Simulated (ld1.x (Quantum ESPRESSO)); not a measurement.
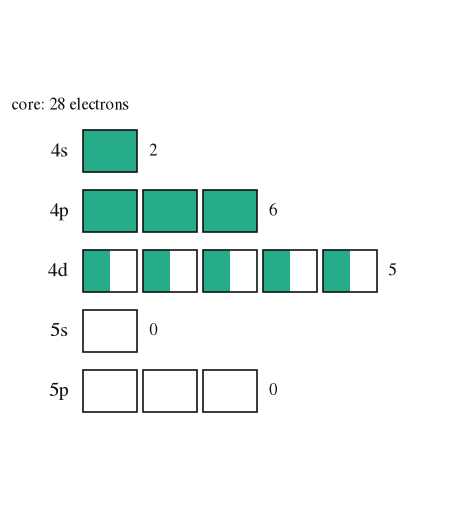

**Figure 1.** The valence shells of the reference configuration: a box for each of the 2l + 1 orbitals, shaded by the share of the shell that is filled, with the electron count at the right.

Run report: Mo, pseudopotential generation (part 1 of 2)

Molybdenum (Mo, Z = 42), core [Ar] 3d10, reference valence 4s2 4p6 4d5 5s0 5p0 (an ion of charge +1), valence charge 14. Computed at this level: TM potential, PBE, scalar-relativistic, made with ld1.x (Quantum ESPRESSO) 7.5.

**The input**
```
 &input
   title='Mo', zed=42., rel=1, dft='PBE', iswitch=3,
   config='[Kr] 4d5 4f-2 5s0 5p0',
   nld=4, rlderiv=2.90, eminld=-7.0, emaxld=5.0, deld=0.02
 /
 &inputp
   pseudotype=2, tm=.true., lloc=-1, rcloc=2.10,
   nlcc=.true., rcore=1.25,
   file_pseudopw='Mo.UPF', file_wfcaegen='ae.wfc', file_wfcncgen='nc.wfc', file_beta='beta', file_chi='chi'
 /
4
4S  1  0   2.00   0.00  1.55  1.55  0.0
4P  2  1   6.00   0.00  1.60  1.60  0.0
4D  3  2   5.00   0.00  2.50  2.50  0.0
4F  4  3  -2.00   0.30  2.65  2.65  0.0
 &test
   configts(1)='4s2 4p6 4d5 5s0 5p0'
 /
```

**Input of the test run**
```
 &input
   title='Mo', zed=42., rel=1, dft='PBE', iswitch=2,
   config='[Kr] 4d5 4f-2 5s0 5p0'
 /
 &test
   file_pseudo='Mo.UPF', nconf=8,
   configts(1)='4s2 4p6 4d5 5s0 5p0',
   configts(2)='4s2 4p6 4d5 5s1 5p0',
   configts(3)='4s2 4p6 4d4 5s0 5p0',
   configts(4)='4s2 4p6 4d3 5s0 5p0',
   configts(5)='4s2 4p6 4d5.5 5s0.5 5p0',
   configts(6)='4s2 4p6 4d4 5s1 5p0',
   configts(7)='4s2 4p6 4d6 5s0 5p0',
   configts(8)='4s2 4p6 4d4 5s2 5p0'
 /
```

Hardware: 1 CPU thread, shared host.

Command:
```bash
ld1.x < Mo.in > Mo.out
```

**The program's output**
```
     Program LD1 v.7.5
     --------------------------- All-electron run ----------------------------

     Mo
     scalar relativistic calculation

     atomic number is 42.00
     dft =PBE   lsd =0 sic =0 latt =0  beta=0.20 tr2=1.0E-14
     Exchange-correlation= PBE
                           (   1   4   3   4   0   0   0)
     mesh =1229 r(mesh) = 100.71859 a.u. xmin = -7.00 dx = 0.01250
     1 Ry =  13.60569312 eV, c = 137.03599908

     n l     nl                  e(Ry)          e(Ha)          e(eV)
     1 0     1S 1( 2.00)     -1457.4386      -728.7193    -19829.4622
     2 0     2S 1( 2.00)      -206.2591      -103.1296     -2806.2980
     2 1     2P 1( 6.00)      -184.4406       -92.2203     -2509.4421
     3 0     3S 1( 2.00)       -35.5165       -17.7583      -483.2266
     3 1     3P 1( 6.00)       -28.3659       -14.1829      -385.9374
     4 0     4S 1( 2.00)        -5.2268        -2.6134       -71.1139
     4 1     4P 1( 6.00)        -3.3287        -1.6643       -45.2888
     3 2     3D 1(10.00)       -16.7330        -8.3665      -227.6640
     4 2     4D 1( 5.00)        -0.7654        -0.3827       -10.4139
     5 0     5S 1( 0.00)        -0.7224        -0.3612        -9.8285
     5 1     5P 1( 0.00)        -0.4342        -0.2171        -5.9078

     final scf error:  7.6E-15 reached in  26 iterations

     Etot =   -8096.737397 Ry,   -4048.368698 Ha, -110161.724320 eV

     Ekin =    8348.452499 Ry,    4174.226250 Ha,  113586.482755 eV
     Encl =  -19493.232400 Ry,   -9746.616200 Ha, -265218.938004 eV
     Eh   =    3294.698294 Ry,    1647.349147 Ha,   44826.653923 eV
     Exc  =    -246.655791 Ry,    -123.327895 Ha,   -3355.922994 eV

     normalization and overlap integrals

     s(1S/1S) =  1.000000  <r> =   0.0352  <r2> =    0.0017  r(max) =   0.0229
     s(2S/2S) =  1.000000  <r> =   0.1537  <r2> =    0.0279  r(max) =   0.1303
     s(2P/2P) =  1.000000  <r> =   0.1339  <r2> =    0.0219  r(max) =   0.1041
     s(3S/3S) =  1.000000  <r> =   0.4289  <r2> =    0.2107  r(max) =   0.3819
     s(3P/3P) =  1.000000  <r> =   0.4306  <r2> =    0.2158  r(max) =   0.3771
     s(4S/4S) =  1.000000  <r> =   1.1086  <r2> =    1.3939  r(max) =   0.9874
     s(4P/4P) =  1.000000  <r> =   1.2388  <r2> =    1.7618  r(max) =   1.0777
     s(3D/3D) =  1.000000  <r> =   0.4153  <r2> =    0.2074  r(max) =   0.3246
     s(4D/4D) =  1.000000  <r> =   1.8922  <r2> =    4.3976  r(max) =   1.3838
     s(5S/5S) =  1.000000  <r> =   3.2673  <r2> =   12.1075  r(max) =   2.7866
     s(5P/5P) =  1.000000  <r> =   4.1847  <r2> =   19.9276  r(max) =   3.5336

     ------------------------ End of All-electron run ------------------------

     --------------------- Generating NC pseudopotential ---------------------

      Generating local potential from pseudized AE potential:
      Matching radius rcloc =   2.1000

      Local pseudo, rcloc= 2.090 Estimated cut-off energy=     5.51 Ry

      Computing core charge for nlcc:

       r > 1.25 : true rho core
       r < 1.25 : rho core = a sin(br)/r    a=   0.40  b=   2.29

      Integrated core pseudo-charge :   0.25

      Wfc   4S  rcut= 1.549  Using Troullier-Martins method

      Wfc   4P  rcut= 1.588  Using Troullier-Martins method

      Wfc   4D  rcut= 2.490  Using Troullier-Martins method

      Wfc   4F  rcut= 2.618  Using Troullier-Martins method

     ------------------- End of pseudopotential generation -------------------

     --------------------------- All-electron run ----------------------------

     Mo
     scalar relativistic calculation

     atomic number is 42.00
     dft =PBE   lsd =0 sic =0 latt =0  beta=0.20 tr2=1.0E-14
     Exchange-correlation= PBE
                           (   1   4   3   4   0   0   0)
     mesh =1229 r(mesh) = 100.71859 a.u. xmin = -7.00 dx = 0.01250
     1 Ry =  13.60569312 eV, c = 137.03599908

     n l     nl                  e(Ry)          e(Ha)          e(eV)
     1 0     1S 1( 2.00)     -1457.4386      -728.7193    -19829.4622
     2 0     2S 1( 2.00)      -206.2591      -103.1296     -2806.2980
     2 1     2P 1( 6.00)      -184.4406       -92.2203     -2509.4421
     3 0     3S 1( 2.00)       -35.5165       -17.7583      -483.2266
     3 1     3P 1( 6.00)       -28.3659       -14.1829      -385.9374
     4 0     4S 1( 2.00)        -5.2268        -2.6134       -71.1139
     4 1     4P 1( 6.00)        -3.3287        -1.6643       -45.2888
     3 2     3D 1(10.00)       -16.7330        -8.3665      -227.6640
     4 2     4D 1( 5.00)        -0.7654        -0.3827       -10.4139
     5 0     5S 1( 0.00)        -0.7224        -0.3612        -9.8285
     5 1     5P 1( 0.00)        -0.4342        -0.2171        -5.9078

     final scf error:  7.6E-15 reached in  26 iterations

     Etot =   -8096.737397 Ry,   -4048.368698 Ha, -110161.724320 eV

     Ekin =    8348.452499 Ry,    4174.226250 Ha,  113586.482755 eV
     Encl =  -19493.232400 Ry,   -9746.616200 Ha, -265218.938004 eV
     Eh   =    3294.698294 Ry,    1647.349147 Ha,   44826.653923 eV
     Exc  =    -246.655791 Ry,    -123.327895 Ha,   -3355.922994 eV

     normalization and overlap integrals

     s(1S/1S) =  1.000000  <r> =   0.0352  <r2> =    0.0017  r(max) =   0.0229
     s(2S/2S) =  1.000000  <r> =   0.1537  <r2> =    0.0279  r(max) =   0.1303
     s(2P/2P) =  1.000000  <r> =   0.1339  <r2> =    0.0219  r(max) =   0.1041
     s(3S/3S) =  1.000000  <r> =   0.4289  <r2> =    0.2107  r(max) =   0.3819
     s(3P/3P) =  1.000000  <r> =   0.4306  <r2> =    0.2158  r(max) =   0.3771
     s(4S/4S) =  1.000000  <r> =   1.1086  <r2> =    1.3939  r(max) =   0.9874
     s(4P/4P) =  1.000000  <r> =   1.2388  <r2> =    1.7618  r(max) =   1.0777
     s(3D/3D) =  1.000000  <r> =   0.4153  <r2> =    0.2074  r(max) =   0.3246
     s(4D/4D) =  1.000000  <r> =   1.8922  <r2> =    4.3976  r(max) =   1.3838
     s(5S/5S) =  1.000000  <r> =   3.2673  <r2> =   12.1075  r(max) =   2.7866
     s(5P/5P) =  1.000000  <r> =   4.1847  <r2> =   19.9276  r(max) =   3.5336

     ------------------------ End of All-electron run ------------------------

     Computing logarithmic derivative in   2.91130

       Warning: n=2, l=0 expected 1 nodes, found 2
       Setting wfc to zero for this iteration
       (This warning will only be printed once per wavefunction)

     Computing logarithmic derivative in   2.91130
     Computing the partial wave expansion
     R is outside the sphere for l=    0 j= 0.00
     R is outside the sphere for l=    1 j= 0.00
     R is outside the sphere for l=    2 j= 0.00
     R is outside the sphere for l=    3 j= 0.00

     ---------------------- Testing the pseudopotential ----------------------

     Mo
     scalar relativistic calculation

     atomic number is 42.00   valence charge is 14.00
     dft =PBE   lsd =0 sic =0 latt =0  beta=0.20 tr2=1.0E-14
     mesh =1229 r(mesh) = 100.71859 xmin = -7.00 dx = 0.01250

     n l     nl             e AE (Ry)        e PS (Ry)    De AE-PS (Ry)
     1 0     4S   1( 2.00)       -5.22677       -5.22678        0.00001
     2 1     4P   1( 6.00)       -3.32867       -3.32868        0.00001
     3 2     4D   1( 5.00)       -0.76541       -0.76541        0.00000
     2 0     5S   1( 0.00)       -0.72238       -0.72238        0.00000
     3 1     5P   1( 0.00)       -0.43422       -0.43336       -0.00086

     eps = 8.6E-15  iter =  6

     Etot =   -8096.737397 Ry,   -4048.368698 Ha, -110161.724320 eV
     Etotps =  -135.298969 Ry,     -67.649484 Ha,   -1840.836246 eV

     Ekin =      43.692122 Ry,      21.846061 Ha,     594.461610 eV
     Encl =    -255.531749 Ry,    -127.765874 Ha,   -3476.686556 eV
     Ehrt =     105.198097 Ry,      52.599049 Ha,    1431.293030 eV
     Ecxc =     -15.415802 Ry,      -7.707901 Ha,    -209.742665 eV
     (Ecc =      -0.147752 Ry,      -0.073876 Ha,      -2.010270 eV)
     Epseu=     -13.241638 Ry,      -6.620819 Ha,    -180.161665 eV

     ---------------------- End of pseudopotential test ----------------------
```

**Output of the test run (extracts)**
```
     ---------------------- Testing the pseudopotential ----------------------

     Mo
     scalar relativistic calculation

     atomic number is 42.00   valence charge is 14.00
     dft =PBE   lsd =0 sic =0 latt =0  beta=0.20 tr2=1.0E-14
     mesh =1229 r(mesh) = 100.71859 xmin = -7.00 dx = 0.01250

     n l     nl             e AE (Ry)        e PS (Ry)    De AE-PS (Ry)
     1 0     4S   1( 2.00)       -5.22677       -5.22678        0.00001
     2 1     4P   1( 6.00)       -3.32867       -3.32868        0.00001
     3 2     4D   1( 5.00)       -0.76541       -0.76541        0.00000
     2 0     5S   1( 0.00)       -0.72238       -0.72238        0.00000
     3 1     5P   1( 0.00)       -0.43422       -0.43336       -0.00086

     eps = 1.1E-16  iter =  6

     Etot =   -8096.737397 Ry,   -4048.368698 Ha, -110161.724320 eV
     Etotps =  -135.298966 Ry,     -67.649483 Ha,   -1840.836215 eV

     Ekin =      43.692125 Ry,      21.846062 Ha,     594.461643 eV
     Encl =    -255.531749 Ry,    -127.765875 Ha,   -3476.686563 eV
     Ehrt =     105.198098 Ry,      52.599049 Ha,    1431.293033 eV
     Ecxc =     -15.415802 Ry,      -7.707901 Ha,    -209.742665 eV
     (Ecc =      -0.147752 Ry,      -0.073876 Ha,      -2.010270 eV)
     Epseu=     -13.241638 Ry,      -6.620819 Ha,    -180.161664 eV

     ---------------------- End of pseudopotential test ----------------------

     ---------------------- Testing the pseudopotential ----------------------

     Mo
     scalar relativistic calculation

     atomic number is 42.00   valence charge is 14.00
     dft =PBE   lsd =0 sic =0 latt =0  beta=0.20 tr2=1.0E-14
     mesh =1229 r(mesh) = 100.71859 xmin = -7.00 dx = 0.01250

     n l     nl             e AE (Ry)        e PS (Ry)    De AE-PS (Ry)
     1 0     4S   1( 2.00)       -4.72938       -5.22678        0.49739  !
     2 1     4P   1( 6.00)       -2.82861       -3.32868        0.50007  !
     3 2     4D   1( 5.00)       -0.27582       -0.76541        0.48959  !
     2 0     5S   1( 1.00)       -0.30034       -0.30034        0.00000
     3 1     5P   1( 0.00)       -0.07669       -0.06706       -0.00962  !

     eps = 7.0E-15  iter = 33

     Etot =   -8097.243804 Ry,   -4048.621902 Ha, -110168.614337 eV
     Etotps =  -135.599300 Ry,     -67.799650 Ha,   -1844.922466 eV
     dEtot_ae =      -0.506407 Ry
     dEtot_ps =      -0.300334 Ry,   Delta E=      -0.206073 Ry

     Ekin =      43.391791 Ry,      21.695896 Ha,     590.375398 eV
     Encl =    -255.531750 Ry,    -127.765875 Ha,   -3476.686572 eV
     Ehrt =     105.198098 Ry,      52.599049 Ha,    1431.293040 eV
     Ecxc =     -15.415802 Ry,      -7.707901 Ha,    -209.742666 eV
     (Ecc =      -0.147752 Ry,      -0.073876 Ha,      -2.010270 eV)
     Epseu=     -13.241638 Ry,      -6.620819 Ha,    -180.161666 eV

     ---------------------- End of pseudopotential test ----------------------

     ---------------------- Testing the pseudopotential ----------------------

     Mo
     scalar relativistic calculation

     atomic number is 42.00   valence charge is 14.00
     dft =PBE   lsd =0 sic =0 latt =0  beta=0.20 tr2=1.0E-14
     mesh =1229 r(mesh) = 100.71859 xmin = -7.00 dx = 0.01250

     n l     nl             e AE (Ry)        e PS (Ry)    De AE-PS (Ry)
     1 0     4S   1( 2.00)       -6.08228       -6.08064       -0.00164
     2 1     4P   1( 6.00)       -4.17108       -4.17042       -0.00066
     3 2     4D   1( 4.00)       -1.53074       -1.53034       -0.00040
     2 0     5S   1( 0.00)       -1.30116       -1.30116        0.00000
     3 1     5P   1( 0.00)       -0.93263       -0.93148       -0.00116

     eps = 8.7E-15  iter = 17

     Etot =   -8095.600994 Ry,   -4047.800497 Ha, -110146.262764 eV
     Etotps =  -134.162597 Ry,     -67.081298 Ha,   -1825.375121 eV
     dEtot_ae =       1.136403 Ry
     dEtot_ps =       1.136369 Ry,   Delta E=       0.000034 Ry

     Ekin =      42.207022 Ry,      21.103511 Ha,     574.255796 eV
     Encl =    -243.465533 Ry,    -121.732766 Ha,   -3312.517326 eV
     Ehrt =      94.787664 Ry,      47.393832 Ha,    1289.651869 eV
     Ecxc =     -14.697538 Ry,      -7.348769 Ha,    -199.970192 eV
     (Ecc =      -0.147752 Ry,      -0.073876 Ha,      -2.010270 eV)
     Epseu=     -12.994212 Ry,      -6.497106 Ha,    -176.795268 eV

     ---------------------- End of pseudopotential test ----------------------

     ---------------------- Testing the pseudopotential ----------------------

     Mo
     scalar relativistic calculation

     atomic number is 42.00   valence charge is 14.00
     dft =PBE   lsd =0 sic =0 latt =0  beta=0.20 tr2=1.0E-14
     mesh =1229 r(mesh) = 100.71859 xmin = -7.00 dx = 0.01250

     n l     nl             e AE (Ry)        e PS (Ry)    De AE-PS (Ry)
     1 0     4S   1( 2.00)       -7.07800       -7.06982       -0.00818  !
     2 1     4P   1( 6.00)       -5.14642       -5.14083       -0.00559  !
     3 2     4D   1( 3.00)       -2.41857       -2.41380       -0.00477
     2 0     5S   1( 0.00)       -1.96231       -1.96231        0.00000
     3 1     5P   1( 0.00)       -1.51918       -1.51754       -0.00164

     eps = 7.4E-15  iter = 15

     Etot =   -8093.635334 Ry,   -4046.817667 Ha, -110119.518600 eV
     Etotps =  -132.198965 Ry,     -66.099483 Ha,   -1798.658550 eV
     dEtot_ae =       3.102063 Ry
     dEtot_ps =       3.100001 Ry,   Delta E=       0.002062 Ry

     Ekin =      39.923803 Ry,      19.961902 Ha,     543.191016 eV
     Encl =    -229.438887 Ry,    -114.719443 Ha,   -3121.675083 eV
     Ehrt =      83.631483 Ry,      41.815742 Ha,    1137.864300 eV
     Ecxc =     -13.810414 Ry,      -6.905207 Ha,    -187.900256 eV
     (Ecc =      -0.147752 Ry,      -0.073876 Ha,      -2.010270 eV)
     Epseu=     -12.504951 Ry,      -6.252476 Ha,    -170.138527 eV

     ---------------------- End of pseudopotential test ----------------------

     ---------------------- Testing the pseudopotential ----------------------

     Mo
     scalar relativistic calculation

     atomic number is 42.00   valence charge is 14.00
     dft =PBE   lsd =0 sic =0 latt =0  beta=0.20 tr2=1.0E-14
     mesh =1229 r(mesh) = 100.71859 xmin = -7.00 dx = 0.01250

     n l     nl             e AE (Ry)        e PS (Ry)    De AE-PS (Ry)
     1 0     4S   1( 2.00)       -4.64452       -4.86870        0.22418  !
     2 1     4P   1( 6.00)       -2.74791       -2.97385        0.22593  !
     3 2     4D   1( 5.50)       -0.21805       -0.44160        0.22355  !
     2 0     5S   1( 0.50)       -0.27516       -0.27516        0.00000
     3 1     5P   1( 0.00)       -0.06482       -0.04739       -0.01742  !

     eps = 4.7E-15  iter = 18

     Etot =   -8097.223237 Ry,   -4048.611618 Ha, -110168.334509 eV
     Etotps =  -135.736398 Ry,     -67.868199 Ha,   -1846.787781 eV
     dEtot_ae =      -0.485840 Ry
     dEtot_ps =      -0.437432 Ry,   Delta E=      -0.048408 Ry

     Ekin =      43.987410 Ry,      21.993705 Ha,     598.479198 eV
     Encl =    -260.573389 Ry,    -130.286694 Ha,   -3545.281566 eV
     Ehrt =     109.827007 Ry,      54.913503 Ha,    1494.272551 eV
     Ecxc =     -15.691942 Ry,      -7.845971 Ha,    -213.499750 eV
     (Ecc =      -0.147752 Ry,      -0.073876 Ha,      -2.010270 eV)
     Epseu=     -13.285484 Ry,      -6.642742 Ha,    -180.758214 eV

     ---------------------- End of pseudopotential test ----------------------

     ---------------------- Testing the pseudopotential ----------------------

     Mo
     scalar relativistic calculation

     atomic number is 42.00   valence charge is 14.00
     dft =PBE   lsd =0 sic =0 latt =0  beta=0.20 tr2=1.0E-14
     mesh =1229 r(mesh) = 100.71859 xmin = -7.00 dx = 0.01250

     n l     nl             e AE (Ry)        e PS (Ry)    De AE-PS (Ry)
     1 0     4S   1( 2.00)       -5.46664       -6.08064        0.61400  !
     2 1     4P   1( 6.00)       -3.55610       -4.17042        0.61432  !
     3 2     4D   1( 4.00)       -0.93829       -1.53034        0.59205  !
     2 0     5S   1( 1.00)       -0.80656       -0.80656        0.00000
     3 1     5P   1( 0.00)       -0.49297       -0.39072       -0.10224  !

     eps = 2.4E-15  iter = 45

     Etot =   -8096.651146 Ry,   -4048.325573 Ha, -110160.550817 eV
     Etotps =  -134.969156 Ry,     -67.484578 Ha,   -1836.348915 eV
     dEtot_ae =       0.086251 Ry
     dEtot_ps =       0.329810 Ry,   Delta E=      -0.243560 Ry

     Ekin =      41.400464 Ry,      20.700232 Ha,     563.282002 eV
     Encl =    -243.465533 Ry,    -121.732767 Ha,   -3312.517330 eV
     Ehrt =      94.787664 Ry,      47.393832 Ha,    1289.651870 eV
     Ecxc =     -14.697538 Ry,      -7.348769 Ha,    -199.970192 eV
     (Ecc =      -0.147752 Ry,      -0.073876 Ha,      -2.010270 eV)
     Epseu=     -12.994212 Ry,      -6.497106 Ha,    -176.795265 eV

     ---------------------- End of pseudopotential test ----------------------

     ---------------------- Testing the pseudopotential ----------------------

     Mo
     scalar relativistic calculation

     atomic number is 42.00   valence charge is 14.00
     dft =PBE   lsd =0 sic =0 latt =0  beta=0.20 tr2=1.0E-14
     mesh =1229 r(mesh) = 100.71859 xmin = -7.00 dx = 0.01250

     n l     nl             e AE (Ry)        e PS (Ry)    De AE-PS (Ry)
     1 0     4S   1( 2.00)       -4.57216       -4.57214       -0.00001
     2 1     4P   1( 6.00)       -2.67899       -2.67870       -0.00029
     3 2     4D   1( 6.00)       -0.16965       -0.16940       -0.00025
     2 0     5S   1( 0.00)       -0.25380       -0.25380        0.00000
     3 1     5P   1( 0.00)       -0.05553       -0.05524       -0.00029

     eps = 7.2E-15  iter = 22

     Etot =   -8097.187759 Ry,   -4048.593879 Ha, -110167.851807 eV
     Etotps =  -135.749125 Ry,     -67.874562 Ha,   -1846.960932 eV
     dEtot_ae =      -0.450362 Ry
     dEtot_ps =      -0.450158 Ry,   Delta E=      -0.000204 Ry

     Ekin =      44.357671 Ry,      22.178835 Ha,     603.516857 eV
     Encl =    -264.736592 Ry,    -132.368296 Ha,   -3601.924827 eV
     Ehrt =     113.818334 Ry,      56.909167 Ha,    1548.577329 eV
     Ecxc =     -15.899650 Ry,      -7.949825 Ha,    -216.325752 eV
     (Ecc =      -0.147752 Ry,      -0.073876 Ha,      -2.010270 eV)
     Epseu=     -13.288889 Ry,      -6.644444 Ha,    -180.804539 eV

     ---------------------- End of pseudopotential test ----------------------

     ---------------------- Testing the pseudopotential ----------------------

     Mo
     scalar relativistic calculation

     atomic number is 42.00   valence charge is 14.00
     dft =PBE   lsd =0 sic =0 latt =0  beta=0.20 tr2=1.0E-14
     mesh =1229 r(mesh) = 100.71859 xmin = -7.00 dx = 0.01250

     n l     nl             e AE (Ry)        e PS (Ry)    De AE-PS (Ry)
     1 0     4S   1( 2.00)       -4.93174       -2.94932       -1.98242  !
     2 1     4P   1( 6.00)       -3.02022       -0.32006       -2.70015  !
     3 2     4D   1( 4.00)       -0.41543       -0.00107       -0.41436  !
     2 0     5S   1( 2.00)       -0.35854       -0.10756       -0.25098  !
     3 1     5P   1( 0.00)       -0.10539       -0.10539        0.00000

     eps = 7.3E-15  iter = 43

     Etot =   -8097.229206 Ry,   -4048.614603 Ha, -110168.415718 eV
     Etotps =    -8.186165 Ry,      -4.093082 Ha,    -111.378444 eV
     dEtot_ae =      -0.491809 Ry
     dEtot_ps =     127.112802 Ry,   Delta E=    -127.604610 Ry

     Ekin =      -8.038413 Ry,      -4.019206 Ha,    -109.368174 eV
     Encl =       0.000000 Ry,       0.000000 Ha,       0.000000 eV
     Ehrt =       0.000000 Ry,       0.000000 Ha,       0.000000 eV
     Ecxc =      -0.147752 Ry,      -0.073876 Ha,      -2.010270 eV
     (Ecc =      -0.147752 Ry,      -0.073876 Ha,      -2.010270 eV)

     ---------------------- End of pseudopotential test ----------------------
```

(Continued in part 2.) Outcome of the run: generated, with a ghost state; ld1.x warns of wrong node counts.

Cost: the calculation behind this needed 5.5 s (wall time) on one thread (processor not recorded).
